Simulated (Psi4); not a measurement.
**H2NO (SMILES N[O]): ULC-VV10/pcseg-2 (density fitting)**

Aim: the vertical ionisation energy of H2NO at ULC-VV10/pcseg-2 (density fitting), from 2 runs. 

The calculation is run with Psi4 1.11.

1 further run of the same task is left out (it didn't finish).

## (1) Starting point

H2NO: 4 atoms, total charge 0, spin state doublet. As SMILES, `N[O]`. Geometry: relaxed at GFN2-xTB.

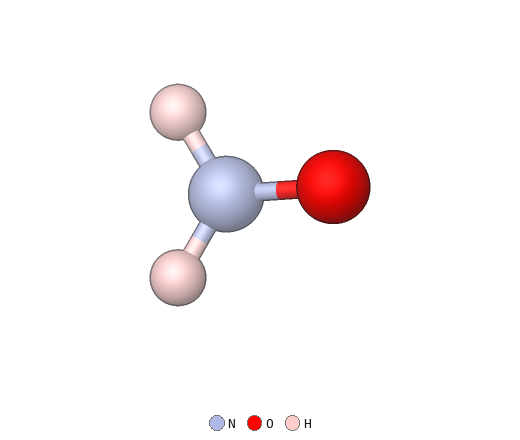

Viewed from a chosen angle; nitrogen light blue, oxygen red, hydrogen pink.

## (2) The charge distribution at ULC-VV10/pcseg-2 (density fitting)

h2no.xyz

```xyz
4
H2NO
N     -0.015110     0.041110    -0.107550
O      0.804330     0.357230     0.819800
H     -0.968410     0.390510    -0.050090
H      0.179190    -0.788850    -0.662160
```

run.py

```python
import psi4

psi4.set_memory('1600 MB')
psi4.set_num_threads(1)
psi4.core.set_output_file('psi4.out', False)

with open('h2no.xyz') as f:
    atoms = ''.join(f.readlines()[2:])
m = psi4.geometry('0 2\n' + atoms + 'symmetry c1')

psi4.set_options(dict(basis='pcseg-2', reference='uks', scf_type='mem_df'))

e_tot, wfn = psi4.energy("lc-vv10", molecule=m, return_wfn=True)
psi4.oeprop(wfn, "MULLIKEN_CHARGES", "WIBERG_LOWDIN_INDICES", "QUADRUPOLE", "ESP_AT_NUCLEI")
print(f'total energy {e_tot:.8f} hartree = {e_tot * 27.211386:.5f} eV')
for k, v in sorted(psi4.core.scalar_variables().items()):
    print(f'{k:45s} {v:18.10f}')
```

Command:

```bash
$ python run.py
```

psi4.out:

```text
=> Loading Basis Set <=

    Name: PCSEG-2
    Role: ORBITAL
    Keyword: BASIS

         ---------------------------------------------------------
                                   SCF
                              UKS Reference
                        1 Threads,   1525 MiB Core
         ---------------------------------------------------------

  ==> Geometry <==

    Molecular point group: c1
    Full point group: C1

    Geometry (in Angstrom), charge = 0, multiplicity = 2:

       Center              X                  Y                   Z               Mass
    ------------   -----------------  -----------------  -----------------  -----------------
         N           -0.385521113564    -0.142813881813    -0.447679315593    14.003074004430
         O            0.433918886436     0.173306118187     0.479670684407    15.994914619570
         H           -1.338821113564     0.206586118187    -0.390219315593     1.007825032230
         H           -0.191221113564    -0.972773881813    -1.002289315593     1.007825032230

  Running in c1 symmetry.

  Rotational constants: A =     10.53689  B =      1.13918  C =      1.03390 [cm^-1]
  Rotational constants: A = 315887.99732  B =  34151.62521  C =  30995.61719 [MHz]
  Nuclear repulsion =   35.074734111223819

  Charge       = 0
  Multiplicity = 2
  Electrons    = 17
  Nalpha       = 9
  Nbeta        = 8

  ==> Algorithm <==

  SCF Algorithm Type is MEM_DF.
  DIIS enabled.
  MOM disabled.
  Fractional occupation disabled.
  Guess Type is SAD.
  Energy threshold   = 1.00e-06
  Density threshold  = 1.00e-06
  Integral threshold = 1.00e-12

  ==> Primary Basis <==

  Basis Set: PCSEG-2
    Blend: PCSEG-2
    Number of shells: 32
    Number of basis functions: 88
    Number of Cartesian functions: 100
    Spherical Harmonics?: true
    Max angular momentum: 3

  ==> DFT Potential <==

   => LibXC <=

    Version 7.1.2

   => Composite Functional: LC-VV10 <=

    LC-VV10 GGA Exchange-Correlation Functional

    Deriv               =              1
    GGA                 =           TRUE
    Meta                =          FALSE

    Exchange Hybrid     =          FALSE
    MP2 Hybrid          =          FALSE

   => Exchange Functionals <=

    1.0000   HJS screened exchange PBE version [omega = 0.4500]

   => Exact (HF) Exchange <=

    1.0000            HF,LR [omega = 0.4500]

   => Correlation Functionals <=

    1.0000   Perdew, Burke & Ernzerhof

   => LibXC Density Thresholds  <==

    XC_HYB_GGA_XC_LC_VV10:  1.00E-15

   => VV10 Non-Local Parameters <=

    VV10 B              =     6.3000E+00
    VV10 C              =     8.9000E-03

   => Molecular Quadrature <=

    Radial Scheme          =       TREUTLER
    Pruning Scheme         =           NONE
    Nuclear Scheme         =       TREUTLER

    Blocking Scheme        =         OCTREE
    BS radius alpha        =              1
    Pruning alpha          =              1
    Radial Points          =             75
    Spherical Points       =            302
    Total Points           =          87977
    Total Blocks           =            707
    Max Points             =            256
    Max Functions          =             88
    Weights Tolerance      =       1.00E-15

   => Loading Basis Set <=

    Name: (PCSEG-2 AUX)
    Role: JKFIT
    Keyword: DF_BASIS_SCF

  ==> Integral Setup <==

  DFHelper Memory: AOs need 0.035 GiB; user supplied 0.908 GiB.
  SCF_SUBTYPE=INCORE selected. In-core MEM_DF algorithm will be used.
  Using in-core AOs.

  ==> MemDFJK: Density-Fitted J/K Matrices <==

    J tasked:                   Yes
    K tasked:                    No
    wK tasked:                  Yes
    Omega:                4.500E-01
    Memory [MiB]:               929
    Algorithm:                 Core
    Schwarz Cutoff:           1E-12
    Mask sparsity (%):       0.0000
    Fitting Condition:        1E-10

   => Auxiliary Basis Set <=

  Basis Set: (PCSEG-2 AUX)
    Blend: DEF2-UNIVERSAL-JKFIT
    Number of shells: 62
    Number of basis functions: 190
    Number of Cartesian functions: 226
    Spherical Harmonics?: true
    Max angular momentum: 4

  Cached 100.0% of DFT collocation blocks in 0.210 [GiB].

  Minimum eigenvalue in the overlap matrix is 1.3536978996E-03.
  Reciprocal condition number of the overlap matrix is 2.1410923678E-04.
    Using symmetric orthogonalization.

  ==> Pre-Iterations <==

  SCF Guess: Superposition of Atomic Densities via on-the-fly atomic UHF (no occupation information).

   -------------------------
    Irrep   Nso     Nmo
   -------------------------
     A         88      88
   -------------------------
    Total      88      88
   -------------------------

  ==> Iterations <==

                           Total Energy        Delta E     RMS |[F,P]|

   @DF-UKS iter SAD:  -130.41939472816523   -1.30419e+02   0.00000e+00
   @DF-UKS iter   1:  -130.91968868342542   -5.00294e-01   4.91416e-03 DIIS/ADIIS
   @DF-UKS iter   2:  -130.95248288603685   -3.27942e-02   4.27046e-03 DIIS/ADIIS
   @DF-UKS iter   3:  -130.99820864361405   -4.57258e-02   7.70557e-04 DIIS/ADIIS
   @DF-UKS iter   4:  -130.99991219125184   -1.70355e-03   3.28482e-04 DIIS/ADIIS
   @DF-UKS iter   5:  -131.00033247677476   -4.20286e-04   8.49327e-05 DIIS
   @DF-UKS iter   6:  -131.00042235299276   -8.98762e-05   4.82293e-05 DIIS
   @DF-UKS iter   7:  -131.00047009474048   -4.77417e-05   1.57916e-05 DIIS
   @DF-UKS iter   8:  -131.00047410546341   -4.01072e-06   2.74984e-06 DIIS
   @DF-UKS iter   9:  -131.00047422729233   -1.21829e-07   9.56271e-07 DIIS
  Energy and wave function converged.

  ==> Post-Iterations <==

   Electrons on quadrature grid:
      Nalpha   =    9.0000000138 ; deviation = 1.381e-08
      Nbeta    =    7.9999998784 ; deviation = -1.216e-07
      Ntotal   =   16.9999998922 ; deviation = -1.078e-07

   @Spin Contamination Metric:   3.966793320E-03
   @S^2 Expected:                7.500000000E-01
   @S^2 Observed:                7.539667933E-01
   @S   Expected:                5.000000000E-01
   @S   Observed:                5.000000000E-01

    Orbital Energies [Eh]
    ---------------------

    Alpha Occupied:

       1A    -19.011010     2A    -14.323181     3A     -1.260717
       4A     -0.942326     5A     -0.715579     6A     -0.620531
       7A     -0.593914     8A     -0.415531     9A     -0.362958

    Alpha Virtual:

      10A      0.083602    11A      0.126046    12A      0.223713
      13A      0.338452    14A      0.354710    15A      0.434269
      16A      0.460456    17A      0.469954    18A      0.486301
      19A      0.509269    20A      0.516809    21A      0.541496
      22A      0.801706    23A      0.833797    24A      1.013478
      25A      1.114746    26A      1.120148    27A      1.160772
      28A      1.197819    29A      1.339826    30A      1.449871
      31A      1.475546    32A      1.595249    33A      1.743077
      34A      1.786937    35A      1.816121    36A      1.865431
      37A      1.932723    38A      1.982925    39A      2.137518
      40A      2.206363    41A      2.245105    42A      2.515300
      43A      2.597527    44A      2.681447    45A      2.895947
      46A      3.002757    47A      3.138641    48A      3.445011
      49A      3.498489    50A      3.686248    51A      3.710416
      52A      3.769107    53A      3.772874    54A      3.961298
      55A      4.082397    56A      4.108210    57A      4.126898
      58A      4.273442    59A      4.283405    60A      4.412423
      61A      4.449909    62A      4.470837    63A      4.520182
      64A      4.633968    65A      4.692493    66A      4.696507
      67A      4.801726    68A      4.856403    69A      4.910617
      70A      5.200624    71A      5.324771    72A      5.419543
      73A      5.546203    74A      5.639754    75A      5.871538
      76A      5.906353    77A      6.090010    78A      6.144398
      79A      6.166868    80A      6.170137    81A      6.369217
      82A      6.510265    83A      6.547160    84A      6.578154
      85A      6.790143    86A      6.924928    87A      7.152329
      88A      8.815286

    Beta Occupied:

       1A    -18.995016     2A    -14.314840     3A     -1.235529
       4A     -0.908188     5A     -0.708752     6A     -0.598612
       7A     -0.501427     8A     -0.400170

    Beta Virtual:

       9A      0.045525    10A      0.086230    11A      0.127030
      12A      0.229666    13A      0.345369    14A      0.370629
      15A      0.438729    16A      0.466863    17A      0.478583
      18A      0.488992    19A      0.521828    20A      0.545300
      21A      0.548063    22A      0.811349    23A      0.844965
      24A      1.027218    25A      1.116315    26A      1.124808
      27A      1.164664    28A      1.199436    29A      1.361997
      30A      1.464970    31A      1.500083    32A      1.600937
      33A      1.768590    34A      1.794707    35A      1.832250
      36A      1.893732    37A      1.966614    38A      2.004560
      39A      2.173559    40A      2.225835    41A      2.254681
      42A      2.568042    43A      2.610536    44A      2.691067
      45A      2.912732    46A      3.017551    47A      3.152586
      48A      3.456951    49A      3.510827    50A      3.686967
      51A      3.729266    52A      3.774874    53A      3.790438
      54A      3.968284    55A      4.109578    56A      4.144715
      57A      4.155830    58A      4.281328    59A      4.295860
      60A      4.423617    61A      4.457554    62A      4.474980
      63A      4.536708    64A      4.638277    65A      4.702199
      66A      4.703310    67A      4.815775    68A      4.863240
      69A      4.923062    70A      5.223732    71A      5.355516
      72A      5.433936    73A      5.576281    74A      5.651921
      75A      5.877876    76A      5.930925    77A      6.109132
      78A      6.159663    79A      6.216776    80A      6.229582
      81A      6.383245    82A      6.517988    83A      6.569447
      84A      6.633340    85A      6.798900    86A      6.929708
      87A      7.168113    88A      8.826370

    Final Occupation by Irrep:
              A
    DOCC [     8 ]
    SOCC [     1 ]
    NA   [     9 ]
    NB   [     8 ]

  @DF-UKS Final Energy:  -131.00047422729233

   => Energetics <=

    Nuclear Repulsion Energy =             35.0747341112238189
    One-Electron Energy =                -248.4579290179604243
    Two-Electron Energy =                  94.6142731228482035
    DFT Exchange-Correlation Energy =     -12.2973128696782386
    Empirical Dispersion Energy =           0.0000000000000000
    VV10 Nonlocal Energy =                  0.0657604262743275
    Total Energy =                       -131.0004742272923295

  UHF NO Occupations:
  HONO-2 :    7  A 1.9996602
  HONO-1 :    8  A 1.9987009
  HONO-0 :    9  A 1.0000000
  LUNO+0 :   10  A 0.0012991
  LUNO+1 :   11  A 0.0003398
  LUNO+2 :   12  A 0.0001553
  LUNO+3 :   13  A 0.0001275

Computation Completed

Properties will be evaluated at   0.000000,   0.000000,   0.000000 [a0]

Properties computed using the SCF density matrix

 Multipole Moments:

 ------------------------------------------------------------------------------------
     Multipole            Electronic (a.u.)      Nuclear  (a.u.)        Total (a.u.)
 ------------------------------------------------------------------------------------

 L = 1.  Multiply by 2.5417464519 to convert [e a0] to [Debye]
 Dipole X            :          0.5514089           -1.4311632           -0.8797542
 Dipole Y            :          0.2595807           -0.7170301           -0.4574494
 Dipole Z            :          0.5337190           -1.3018292           -0.7681102
 Magnitude           :                                                    1.2542810

 ------------------------------------------------------------------------------------

	total time  =         15 seconds =       0.25 minutes

Properties will be evaluated at   0.000000,   0.000000,   0.000000 [a0]
OEProp: No title given, name of density matrix used for the following properties is 'SCF alpha density'

 Electrostatic potentials at the nuclear coordinates:
 ---------------------------------------------
   Center     Electrostatic Potential (a.u.)
 ---------------------------------------------
    1  N           -18.288868146039
    2  O           -22.352614698725
    3  H            -1.004011838540
    4  H            -1.004009175586
 ---------------------------------------------

 Multipole Moments:

 ------------------------------------------------------------------------------------
     Multipole            Electronic (a.u.)      Nuclear  (a.u.)        Total (a.u.)
 ------------------------------------------------------------------------------------

 L = 1.  Multiply by 2.5417464519 to convert [e a0] to [Debye]
 Dipole X            :          0.5514089           -1.4311632           -0.8797542
 Dipole Y            :          0.2595807           -0.7170301           -0.4574494
 Dipole Z            :          0.5337190           -1.3018292           -0.7681102
 Magnitude           :                                                    1.2542810

 L = 2.  Multiply by 1.3450342976 to convert [e a0^2] to [Debye ang]
 Quadrupole XX       :        -23.4072627           15.6258298           -7.7814329
 Quadrupole XY       :         -3.5765237            3.2012589           -0.3752648
 Quadrupole XZ       :        -12.7153881           12.8105769            0.0951888
 Quadrupole YY       :        -13.1308512            4.8995637           -8.2312875
 Quadrupole YZ       :         -6.3585015            7.1670187            0.8085171
 Quadrupole ZZ       :        -24.5401814           15.7142711           -8.8259103
 Traceless XX        :         -3.0478309            3.5459416            0.4981107
 Traceless YY        :          7.2285806           -7.1803245            0.0482560
 Traceless ZZ        :         -4.1807496            3.6343829           -0.5463667

 ------------------------------------------------------------------------------------
  Mulliken Charges: (a.u.)
   Center  Symbol    Alpha    Beta     Spin     Total
       1     N     3.70383  3.30791  0.39592 -0.01174
       2     O     4.47477  3.85536  0.61941 -0.33013
       3     H     0.41070  0.41836 -0.00766  0.17093
       4     H     0.41070  0.41836 -0.00766  0.17094

   Total alpha =  9.00000, Total beta =  8.00000, Total charge = -0.00000

  Wiberg Bond Indices using Orthogonal Lowdin Orbitals:

  Total Bond Index:
  Irrep: 1 Size: 4 x 4

                 1                   2                   3                   4

    1     0.00000000000000     2.13106202256825     1.09731382020903     1.09730622262110
    2     2.13106202256825     0.00000000000000     0.15557114052203     0.15556748623752
    3     1.09731382020903     0.15557114052203     0.00000000000000     0.09153990262800
    4     1.09730622262110     0.15556748623752     0.09153990262800     0.00000000000000

  Alpha Contribution:
  Irrep: 1 Size: 4 x 4

                 1                   2                   3                   4

    1     0.00000000000000     0.92157827241150     0.58232611103416     0.58232171305305
    2     0.92157827241150     0.00000000000000     0.06894726977195     0.06894587285269
    3     0.58232611103416     0.06894726977195     0.00000000000000     0.04863713855322
    4     0.58232171305305     0.06894587285269     0.04863713855322     0.00000000000000

  Beta Contribution:
  Irrep: 1 Size: 4 x 4

                 1                   2                   3                   4

    1     0.00000000000000     1.20948375015675     0.51498770917487     0.51498450956805
    2     1.20948375015675     0.00000000000000     0.08662387075008     0.08662161338483
    3     0.51498770917487     0.08662387075008     0.00000000000000     0.04290276407478
    4     0.51498450956805     0.08662161338483     0.04290276407478     0.00000000000000

  Atomic Valences:

 #  #
 Irrep: 1
      1:    4.325682065398374
      2:    2.442200649327794
      3:    1.344424863359061
      4:    1.344413611486616
```

On the terminal:

```text
total energy -131.00047423 hartree = -3564.70447 eV
CURRENT ENERGY                                   -131.0004742273
CURRENT REFERENCE ENERGY                         -131.0004742273
DD SOLVATION ENERGY                                 0.0000000000
DFT FUNCTIONAL TOTAL ENERGY                      -131.0004742273
DFT TOTAL ENERGY                                 -131.0004742273
DFT VV10 ENERGY                                     0.0657604263
DFT XC ENERGY                                     -12.2973128697
ESP AT CENTER 1                                   -18.2888681460
ESP AT CENTER 2                                   -22.3526146987
ESP AT CENTER 3                                    -1.0040118385
ESP AT CENTER 4                                    -1.0040091756
GRID ELECTRONS ALPHA                                9.0000000138
GRID ELECTRONS BETA                                 7.9999998784
GRID ELECTRONS TOTAL                               16.9999998922
NUCLEAR REPULSION ENERGY                           35.0747341112
ONE-ELECTRON ENERGY                              -248.4579290180
PCM POLARIZATION ENERGY                             0.0000000000
PE ENERGY                                           0.0000000000
SCF ITERATION ENERGY                             -131.0004742273
SCF ITERATIONS                                      9.0000000000
SCF TOTAL ENERGY                                 -131.0004742273
TWO-ELECTRON ENERGY                                94.6142731228
XC GRID RADIAL POINTS                              75.0000000000
XC GRID SPHERICAL POINTS                          302.0000000000
XC GRID TOTAL POINTS                            87977.0000000000
```

Run time: 16 s. Hardware: 1 thread of AMD EPYC 9R45 (Zen 5), shared host; peak memory 0.45 GiB.

Atomic charges (e):

```tsv
atom	Mulliken
N1	-0.012
O2	-0.330
H3	+0.171
H4	+0.171
```

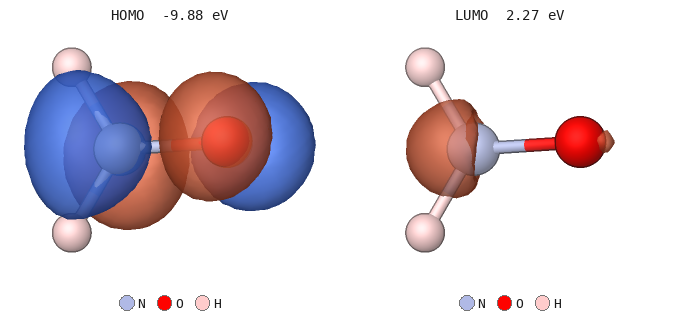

Frontier orbitals of this run (spin up), surfaces at ±0.2 Å^-3/2.

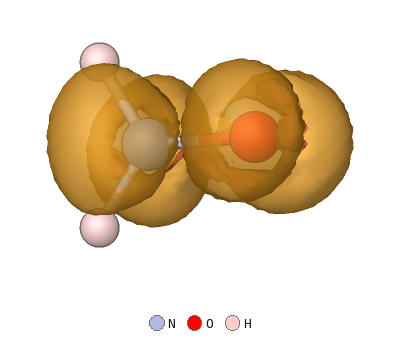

Spin density, surfaces at ±0.03 e/Å³.

[end of part 1 of 2]
